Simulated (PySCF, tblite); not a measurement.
# C5H8BrNSi: geometry, infrared bands and NMR shifts

Wanted: the infrared bands and NMR shifts of C5H8BrNSi (`N#C[C@@H]1C[SiH2][C@@H]1CBr`), by calculation.

Programs: tblite 0.8.0 and PySCF 2.14.0, with density-fitted response routines of our own. Each step states its level of theory. These are calculated values for one molecule in the gas phase, unless marked as measured. Atoms count from 0, in the outputs and in this text.

## 1. The molecule as given

16 atoms, charge 0, multiplicity 1; geometry from: force field or distance geometry start.

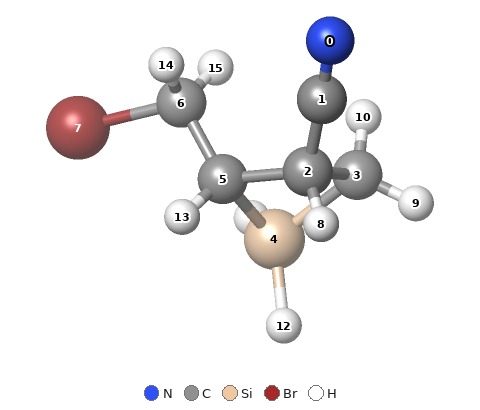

The starting geometry (nitrogen blue, carbon grey, silicon light orange, bromine red, hydrogen white), atoms numbered.

## 2. Relaxing the molecule with GFN2-xTB

The job: settings as JSON, then the geometry in Å.

```
{"job": {"kind": "relax", "xc": "GFN2-xTB", "basis": "xTB"}, "charge": 0, "multiplicity": 1}
N     -2.217000    -2.134100     1.019700
C     -1.710000    -1.111600     0.802800
C     -1.020700     0.140800     0.546800
C     -1.093200     0.609300    -0.967100
Si     0.553100     1.488600    -0.689400
C      0.556200     0.098000     0.618700
C      1.256200    -1.184100     0.206100
Br     3.197200    -0.981700     0.361800
H     -1.433500     0.916400     1.216300
H     -1.941200     1.247700    -1.204700
H     -1.028300    -0.205400    -1.698800
H      1.515300     1.323400    -1.808100
H      0.391300     2.844000    -0.098400
H      0.921500     0.459700     1.591900
H      1.006700    -1.998100     0.893800
H      1.038900    -1.503900    -0.802700
```

On the command line:

```sh
> OMP_NUM_THREADS=1 python probes_run.py task.json out
```

The driver reads the jobs from task.json and runs them one after another.

Output:

```text
step      E/eV     max force
  0    -638.03661    2.152
  1    -638.05012    5.640
  2    -638.16909    0.834
  3    -638.20285    0.488
  4    -638.23999    0.353
  5    -638.25637    0.309
  6    -638.27096    0.255
  7    -638.27994    0.193
  8    -638.28620    0.174
  9    -638.28996    0.136
 10    -638.29303    0.147
 11    -638.29605    0.126
 12    -638.29893    0.139
 13    -638.30139    0.154
 14    -638.30368    0.147
 15    -638.30625    0.152
 16    -638.30902    0.162
 17    -638.31172    0.165
 18    -638.31438    0.179
 19    -638.31699    0.120
 20    -638.31941    0.138
 21    -638.32177    0.105
 22    -638.32425    0.153
 23    -638.32720    0.178
 24    -638.33077    0.150
 25    -638.33415    0.135
 26    -638.33644    0.130
 27    -638.33809    0.121
 28    -638.33978    0.106
 29    -638.34139    0.103
 30    -638.34270    0.080
 31    -638.34367    0.101
 32    -638.34448    0.094
 33    -638.34527    0.079
 34    -638.34601    0.067
 35    -638.34671    0.117
 36    -638.34749    0.079
 37    -638.34844    0.097
 38    -638.34967    0.107
 39    -638.35081    0.112
 40    -638.35198    0.119
 41    -638.35324    0.099
 42    -638.35466    0.135
 43    -638.35609    0.118
 44    -638.35745    0.086
 45    -638.35869    0.104
 46    -638.35981    0.087
 47    -638.36076    0.088
 48    -638.36149    0.050
 49    -638.36193    0.044
 50    -638.36220    0.098
 51    -638.36244    0.064
 52    -638.36273    0.041
 53    -638.36294    0.033
 54    -638.36309    0.032
 55    -638.36323    0.042
 56    -638.36339    0.049
 57    -638.36361    0.047
 58    -638.36383    0.038
 59    -638.36401    0.033
 60    -638.36415    0.027
 61    -638.36430    0.043
 62    -638.36448    0.047
 63    -638.36469    0.042
 64    -638.36489    0.034
 65    -638.36507    0.033
 66    -638.36525    0.052
 67    -638.36545    0.059
 68    -638.36566    0.049
 69    -638.36588    0.036
 70    -638.36611    0.047
 71    -638.36633    0.064
 72    -638.36654    0.063
 73    -638.36673    0.042
 74    -638.36689    0.033
 75    -638.36703    0.036
 76    -638.36716    0.040
 77    -638.36728    0.065
 78    -638.36740    0.031
 79    -638.36748    0.021
 80    -638.36754    0.018
 81    -638.36757    0.018
 82    -638.36762    0.013
 83    -638.36765    0.013
 84    -638.36768    0.015
 85    -638.36772    0.019
 86    -638.36776    0.019
 87    -638.36780    0.013
 88    -638.36783    0.011
 89    -638.36785    0.009
```

Relaxation path: (not every step is listed)

```
step  energy from step 0 (eV)  largest force (eV/Å)
   0                   0.0000                2.1516
   1                  -0.0135                5.6404
   2                  -0.1325                0.8337
   3                  -0.1662                0.4879
   4                  -0.2034                0.3532
   5                  -0.2198                0.3094
   6                  -0.2343                0.2553
   7                  -0.2433                0.1925
   8                  -0.2496                0.1739
  15                  -0.2696                0.1515
  22                  -0.2876                0.1533
  29                  -0.3048                0.1026
  36                  -0.3109                0.0794
  43                  -0.3195                0.1175
  50                  -0.3256                0.0982
  57                  -0.3270                0.0467
  64                  -0.3283                0.0341
  71                  -0.3297                0.0636
  78                  -0.3308                0.0310
  84                  -0.3311                0.0150
  85                  -0.3311                0.0189
  86                  -0.3311                0.0194
  87                  -0.3312                0.0131
  88                  -0.3312                0.0112
  89                  -0.3312                0.0091
```

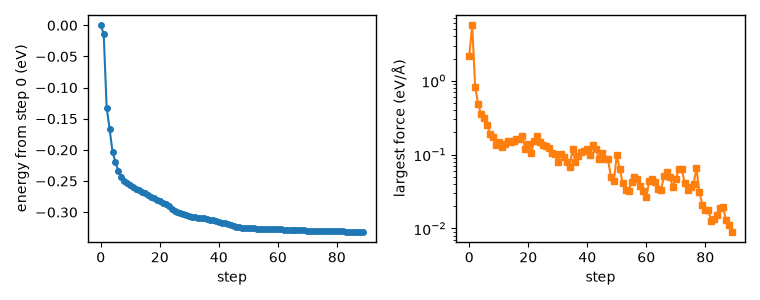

Energy and force, step by step.

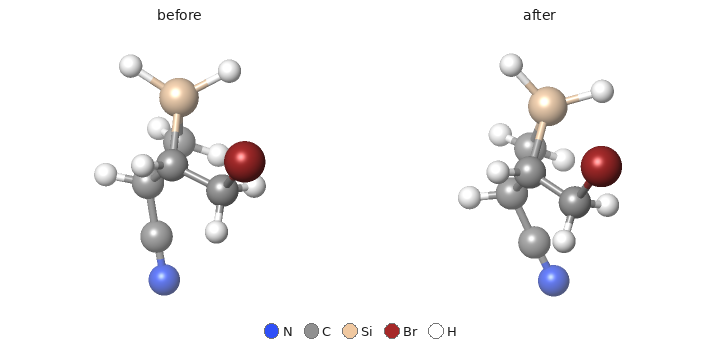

Before and after, at one scale.

Close pairs (by a distance rule), those that changed most:

| bond | before (Å) | after (Å) | change (Å) |
| --- | --- | --- | --- |
| C2–C3 | 1.586 | 1.551 | -0.035 |
| Si4–H12 | 1.487 | 1.458 | -0.030 |
| C3–Si4 | 1.887 | 1.916 | +0.029 |
| Si4–H11 | 1.485 | 1.457 | -0.027 |
| C2–C5 | 1.579 | 1.557 | -0.022 |
| Si4–C5 | 1.909 | 1.928 | +0.018 |
| C1–C2 | 1.452 | 1.435 | -0.018 |
| N0–C1 | 1.162 | 1.145 | -0.017 |

The next job starts from the end point, and lists it.

## 3. Vibrational analysis with GFN2-xTB

The job: settings as JSON, then the geometry in Å.

```
{"job": {"kind": "ir", "xc": "GFN2-xTB", "basis": "xTB"}, "charge": 0, "multiplicity": 1}
N     -1.888480    -2.359678     0.372782
C     -1.510465    -1.282182     0.451191
C     -1.024147     0.066602     0.500899
C     -1.223317     0.817216    -0.842170
Si     0.606038     1.386352    -0.856431
C      0.521399     0.185779     0.649297
C      1.243358    -1.130054     0.462365
Br     3.169548    -0.825292     0.385259
H     -1.530382     0.580941     1.322221
H     -2.000647     1.575568    -0.792639
H     -1.491502     0.134416    -1.647691
H      1.420677     0.927719    -1.974579
H      0.848651     2.771475    -0.471474
H      0.799135     0.600373     1.621037
H      1.075503    -1.826435     1.285872
H      0.977032    -1.613856    -0.477350
```

Output:

```text
mode    cm-1     km/mol
  1      31.9      2.70
  2      74.1      5.30
  3      98.4      7.24
  4     141.9      4.99
  5     202.6      1.14
  6     274.5      0.41
  7     293.2      1.98
  8     426.2     18.78
  9     450.0      7.65
 10     490.5     21.97
 11     536.2      8.00
 12     567.8     40.51
 13     612.9     85.54
 14     665.9    191.68
 15     687.6     24.91
 16     727.1     35.63
 17     754.7    205.83
 18     776.4     48.97
 19     850.8      2.78
 20     901.0     10.52
 21    1006.4      3.49
 22    1052.5      4.63
 23    1083.0      2.79
 24    1096.3      3.26
 25    1119.7     20.23
 26    1172.3      5.63
 27    1191.2      4.17
 28    1218.6      0.95
 29    1238.9     38.77
 30    1270.0      4.15
 31    1307.2     12.28
 32    1454.4      2.49
 33    1466.9      4.97
 34    2322.5    276.56
 35    2326.3    254.60
 36    2398.2    199.67
 37    2945.1      7.69
 38    2958.5     25.31
 39    2972.6     13.86
 40    2992.1      9.79
 41    2998.7     25.20
 42    3022.0     21.80
```

The strongest bands and the atoms that carry them (share of the mass-weighted mode):

```csv
cm⁻¹,km/mol,atoms
568,40.5,"C6 38 %, C1 17 %"
613,85.5,"H11 44 %, H12 22 %"
666,191.7,"Si4 23 %, C5 17 %, H12 16 %"
755,205.8,"H11 39 %, H12 33 %, Si4 11 %"
776,49.0,"C3 33 %, H9 24 %, Si4 11 %"
2322,276.6,H12 97 %
2326,254.6,H11 97 %
2398,199.7,"C1 60 %, N0 39 %"
```

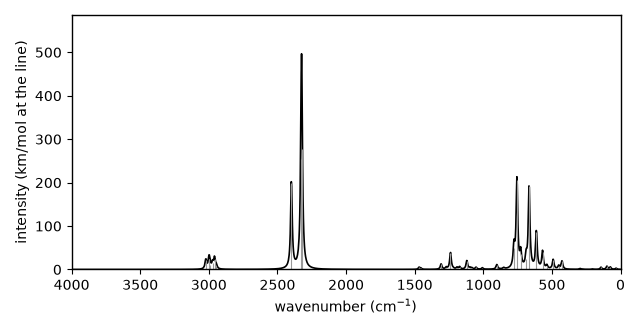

The infrared spectrum from these modes, unscaled. Lines are broadened to a width of 14 cm⁻¹ (Lorentzian).

## 4. NMR shieldings: PBE0/pcSseg-1

Same as in step 3 but for these lines:

```diff
@@ -1,2 +1,2 @@
-{"job": {"kind": "ir", "xc": "GFN2-xTB", "basis": "xTB"}, "charge": 0, "multiplicity": 1}
+{"job": {"kind": "nmr", "xc": "PBE0", "basis": "pcSseg-1"}, "charge": 0, "multiplicity": 1}
 N     -1.888480    -2.359678     0.372782
```

With the program's defaults for keys left out, this is: GIAO PBE0/pcSseg-1 NMR shielding, non-relativistic, gas phase.

Output:

```text
coarse grid: 64544 points
cycle   1  E = -3112.6088282137  dE = -2.426e-01  |g| = 8.152e-01  |ddm| = 3.847e+00
cycle   2  E = -3112.4980990380  dE =  1.107e-01  |g| = 9.273e-01  |ddm| = 1.173e+00
cycle   3  E = -3112.6302668842  dE = -1.322e-01  |g| = 4.519e-01  |ddm| = 9.752e-01
cycle   4  E = -3112.6709506628  dE = -4.068e-02  |g| = 9.021e-02  |ddm| = 3.300e-01
cycle   5  E = -3112.6726362407  dE = -1.686e-03  |g| = 2.358e-02  |ddm| = 1.034e-01
cycle   6  E = -3112.6727755255  dE = -1.393e-04  |g| = 4.614e-03  |ddm| = 2.663e-02
cycle   7  E = -3112.6727798497  dE = -4.324e-06  |g| = 1.834e-03  |ddm| = 5.811e-03
final grid: 135008 points
cycle   8  E = -3112.6727335746  dE =  9.350e-07  |g| = 2.693e-03  |ddm| = 4.381e-03
cycle   9  E = -3112.6727309018  dE =  2.673e-06  |g| = 4.241e-03  |ddm| = 6.149e-03
cycle  10  E = -3112.6727353567  dE = -4.455e-06  |g| = 4.554e-04  |ddm| = 3.818e-03
cycle  11  E = -3112.6727354003  dE = -4.362e-08  |g| = 6.918e-05  |ddm| = 3.412e-04
cycle  12  E = -3112.6727354015  dE = -1.144e-09  |g| = 1.164e-05  |ddm| = 7.698e-05
cycle  13  E = -3112.6727354015  dE = -2.228e-11  |g| = 3.107e-06  |ddm| = 1.174e-05
converged SCF energy = -3112.6727354015

GIAO shielding tensors (ppm)
atom      isotropic    diamagn.    paramagn.     s11        s22        s33       span
  0 N      -36.895     340.489    -377.384   -204.404   -179.955    273.674    478.078
  1 C       61.692     260.588    -198.895    -59.494    -49.938    294.509    354.003
  2 C      163.029     251.985     -88.956    146.549    165.939    176.600     30.052
  3 C      171.795     252.309     -80.514    149.494    162.851    203.040     53.545
  4 Si     382.435     879.337    -496.902    339.178    387.876    420.252     81.074
  5 C      152.917     251.542     -98.625    128.163    145.791    184.799     56.636
  6 C      140.808     243.683    -102.875    105.853    140.803    175.767     69.913
  7 Br    2320.627    3121.750    -801.123   1830.416   2120.683   3010.782   1180.365
  8 H       28.505      30.321      -1.816     25.215     26.350     33.951      8.736
  9 H       29.748      29.656       0.092     25.821     26.663     36.760     10.939
 10 H       29.835      30.378      -0.544     26.500     27.781     35.224      8.724
 11 H       26.989      28.527      -1.538     23.411     26.656     30.899      7.488
 12 H       27.019      28.890      -1.872     24.039     24.673     32.344      8.306
 13 H       29.382      31.717      -2.335     24.564     30.617     32.965      8.401
 14 H       27.542      28.897      -1.354     20.071     28.168     34.387     14.316
 15 H       27.788      29.745      -1.957     21.363     27.642     34.358     12.996
```

Run time: 77 s. Hardware: 1 thread of Arm Neoverse N1, shared host; peak memory 0.95 GiB.

The references, computed at this level on geometries of the same kind, shield at (ppm): 1H TMS 31.72, 13C TMS 186.9, 29Si TMS 349.2, 15N NH3 267.7, 79Br HBr 2622. Their shielding less the atom's gives the shift. The references are single molecules in the gas phase, so shifts against H2O, NH3, PH3, H3PO4 or CFCl3 are not on the usual liquid scales and can be off by tens of ppm.

| atoms | environment | σ (ppm) | δ (ppm) | δ scaled to CDCl3 |
| --- | --- | --- | --- | --- |
| C1 | nitrile carbon | 61.7 | 125.2 | 120.3 |
| C6 | sp3 CH2 bonded to Br | 140.8 | 46.1 | 28.2 |
| C5 | sp3 CH bonded to Si | 152.9 | 34.0 | 31.3 |
| C2 | sp3 CH α to a nitrile | 163.0 | 23.9 | 21.4 |
| C3 | sp3 CH2 bonded to Si | 171.8 | 15.1 | 12.9 |
| H11 | hydrogen on a silicon bonded to 2 C, in a 4-membered ring | 26.99 | 4.73 | – |
| H12 | hydrogen on a silicon bonded to 2 C, in a 4-membered ring | 27.02 | 4.70 | – |
| H14 | hydrogen on an sp3 CH2 bonded to Br | 27.54 | 4.17 | 4.04 |
| H15 | hydrogen on an sp3 CH2 bonded to Br | 27.79 | 3.93 | 3.81 |
| H8 | hydrogen on an sp3 CH α to a nitrile | 28.51 | 3.21 | 3.13 |
| H13 | hydrogen on an sp3 CH bonded to Si | 29.38 | 2.33 | 2.31 |
| H9 | hydrogen on an sp3 CH2 bonded to Si | 29.75 | 1.97 | 1.96 |
| H10 | hydrogen on an sp3 CH2 bonded to Si | 29.83 | 1.88 | 1.88 |
| N0 | nitrile nitrogen | -36.9 | 304.6 | – |
| Si4 | silicon bonded to 2 C, 2 H, in a 4-membered ring | 382.4 | -33.3 | – |
| Br7 | bromine bonded to C | 2321 | 301 | – |

The scaled column applies a straight-line fit of computed shieldings to shifts measured in CDCl3, with any fitted terms for Cl, Br or S neighbours (root-mean-square error 0.16 ppm for H, 1.9 ppm for C).

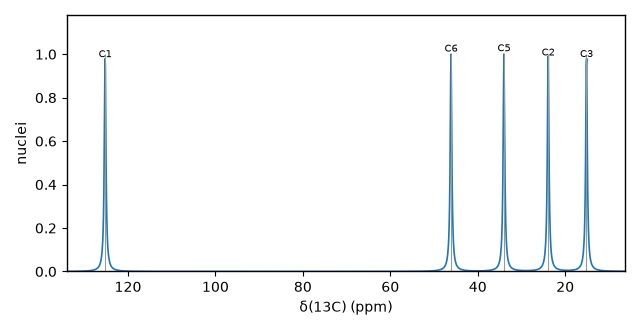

13C lines at the computed shifts, without couplings. Lines are broadened to a width of 0.44 ppm (Lorentzian).

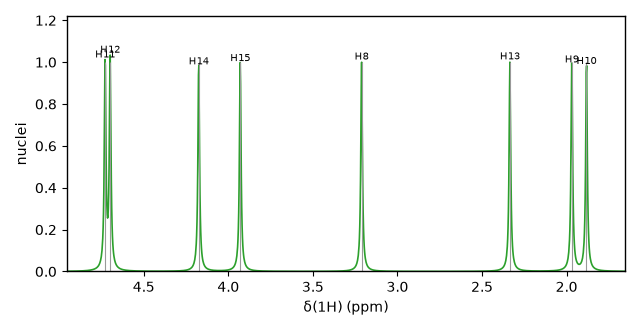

1H lines at the computed shifts, without couplings. Lines are broadened to a width of 0.01 ppm (Lorentzian).

Charges from the same density, by scheme (e):

```csv
atoms,Mulliken,IAO,Hirshfeld,ESP fit
N0,-0.24,-0.25,-0.23,-0.46
C1,0.12,0.13,0.09,0.30
C2,-0.24,-0.15,0.00,0.09
C3,-0.43,-0.54,-0.15,-0.41
Si4,0.67,0.74,0.35,0.44
C5,-0.47,-0.37,-0.11,-0.14
C6,-0.13,-0.28,-0.05,-0.78
Br7,-0.16,-0.07,-0.04,-0.04
```

Mulliken charges:

N0 -0.24; C1 0.12; C2 -0.24; C3 -0.43; Si4 0.67; C5 -0.47; C6 -0.13; Br7 -0.16; H8 0.18; H9 0.16; H10 0.16; H11 -0.05; H12 -0.06; H13 0.16; H14 0.18; H15 0.17

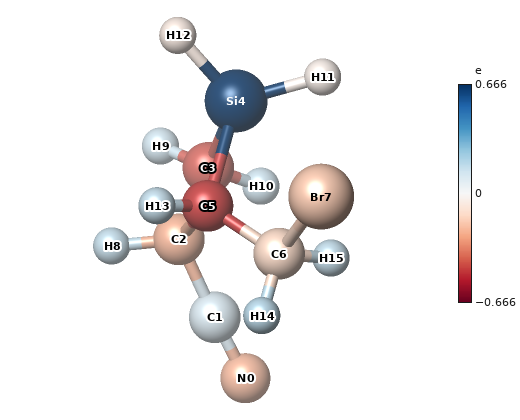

Mulliken charges, as colours on the atoms.

Mayer bond orders: N0–C1 3.04, C1–C2 0.99, C2–C3 0.96, C3–Si4 0.92, Si4–C5 0.86, C5–C6 1.02, C6–Br7 1.00, C5–C2 0.91.

Ring of atoms C2, C3, Si4, C5: NICS(0) 0.4, NICS(1) -0.7, NICS(1)zz 5.2 ppm (means of both faces).

## 5. Results

| quantity | value |
| --- | --- |
| strongest single infrared mode (GFN2-xTB) | 2322 cm⁻¹, 277 km/mol |
| zero-point energy (GFN2-xTB) | 71.7 kcal/mol |
| 13C shifts against TMS (PBE0/pcSseg-1) | 125.2, 46.1, 34.0, 23.9, 15.1 ppm |
| 1H shifts against TMS (PBE0/pcSseg-1) | 4.73, 4.70, 4.17, 3.93, 3.21, 2.33, 1.97, 1.88 ppm |
| 15N shifts against NH3 (PBE0/pcSseg-1) | 304.6 ppm |
| 29Si shifts against TMS (PBE0/pcSseg-1) | -33.3 ppm |
| 79Br shifts against HBr (PBE0/pcSseg-1) | 301 ppm |

In words: Over 89 steps the energy fell by 0.331 eV; of the close pairs, C2–C3 changed most, 1.586 to 1.551 Å. No mode is imaginary among the 42: a minimum at this level. GFN2-xTB is a fitted tight-binding method: band positions and strengths are rough. Its intensities can rank the bands wrongly. C6 stands next to heavy halogen, whose spin-orbit shielding this run leaves out, so the computed shift lies too far downfield, most of all for carbon beside Br or I. The most deshielded carbon is C1 (nitrile carbon), at 125.2 ppm: typical of a nitrile. At PBE0/pcSseg-1: Shielding is most anisotropic at Br7 (span 1180 ppm, paramagnetic term -801 ppm). Spin-orbit coupling is left out, which matters for shieldings and couplings at and beside the heavy atoms.
